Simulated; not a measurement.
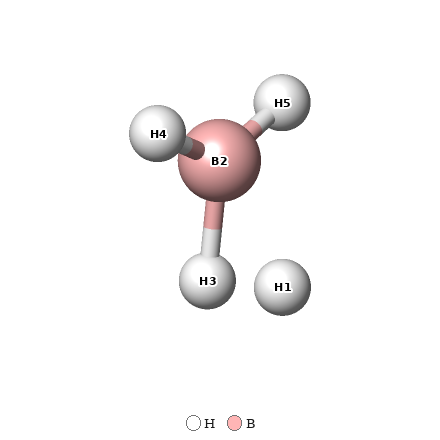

The system is the reacting system BH₄ (fragments BH₄ where the first distance is long, H₂ + BH₂ where the second is long), spin multiplicity 2; the picture shows the reference structure. First axis: distance H1–H3 (bond that forms). Second axis: distance H1–B2 (bond that breaks). Relaxed at each point: all other coordinates. The grid has 13 × 13 points. Points are written as (first, second). All energies are given in kJ/mol relative to a guessed transition structure relaxed with its forming and breaking bonds held. Energies and slopes of some neighbouring points disagree (a jump in structure or state, or too coarse a mesh). The calculation used an electronic-structure code, UKS r2SCAN-D4/def2-TZVP.

Its coordinates:

```xyz
5

H    -1.0142   -0.5042   -0.2562
B     0.2996    0.1978    0.0017
H    -0.4900   -0.6948    0.5601
H     1.1315   -0.2966   -0.6786
H     0.0732    1.2978    0.3731
```

Range: distance H1–H3 (bond that forms) from 0.666 to 2.466 Å; distance H1–B2 (bond that breaks) from 1.035 to 2.835 Å.

Question: What will the energy surface look like?

Answer: The lowest grid point is at (2.099 Å, 1.353 Å), −18 kJ/mol from a guessed transition structure relaxed with its forming and breaking bonds held. Some other grid points that lie below all their computed neighbours, which need not make them true minima: (0.984 Å, 1.353 Å) (0.24 kJ/mol higher). The highest grid point, (1.122 Å, 2.835 Å), lies 175 kJ/mol above the lowest.

| second ↓, first → | 0.666 | 0.747 | 0.858 | 0.984 | 1.122 | 1.269 | 1.423 | 1.584 | 1.750 | 1.922 | 2.099 | 2.280 | 2.466 |
| --- | --- | --- | --- | --- | --- | --- | --- | --- | --- | --- | --- | --- | --- |
| 2.835 | 100 | 86 | 100 | 134 | 157 | 151 | 125 | 100 | 98 | 96 | 94 | 92 | 90 |
| 2.649 | 99 | 84 | 96 | 123 | 132 | 117 | 102 | 99 | 97 | 94 | 94 | 91 | 88 |
| 2.468 | 97 | 81 | 89 | 111 | 114 | 105 | 100 | 96 | 93 | 91 | 92 | 87 | 84 |
| 2.291 | 94 | 76 | 81 | 97 | 103 | 99 | 95 | 91 | 88 | 85 | 87 | 81 | 77 |
| 2.119 | 90 | 69 | 70 | 82 | 88 | 88 | 84 | 81 | 79 | 88 | 79 | 71 | 67 |
| 1.953 | 84 | 61 | 56 | 64 | 70 | 71 | 70 | 68 | 68 | 76 | 65 | 58 | 56 |
| 1.792 | 77 | 50 | 40 | 43 | 48 | 50 | 51 | 53 | 55 | 57 | 46 | 40 | 42 |
| 1.638 | 68 | 36 | 21 | 20 | 23 | 27 | 31 | 36 | 42 | 33 | 23 | 19 | 26 |
| 1.491 | 59 | 23 | 2 | −3 | −1 | 4 | 11 | 21 | 33 | 7 | −2 | −1 | 13 |
| 1.353 | 53 | 14 | −11 | −18 | −17 | −10 | −1 | 13 | 32 | −13 | −18 | −11 | 12 |
| 1.227 | 60 | 19 | −8 | −17 | −16 | −9 | 2 | 17 | 32 | −16 | −16 | −3 | 13 |
| 1.116 | 89 | 46 | 18 | 8 | 9 | 16 | 27 | 39 | −3 | 7 | 12 | 3 | 35 |
| 1.035 | 134 | 90 | 62 | 51 | 51 | 58 | 68 | 78 | 22 | 50 | 20 | 42 | 78 |

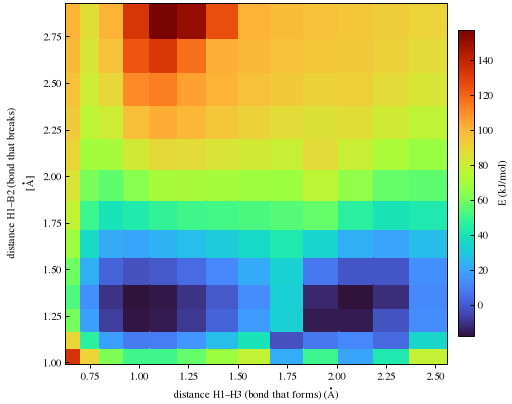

In the figure: one coloured cell a grid point.

Each point was launched as `dft run input.yaml --threads 1 --pin off --max-ram 2560MiB --backend cpu --events-out ev --progress --plain --runs-dir out`. Time for the 169 points that were run: 23 min on 1 thread of Arm Neoverse V2, with other jobs on the host.
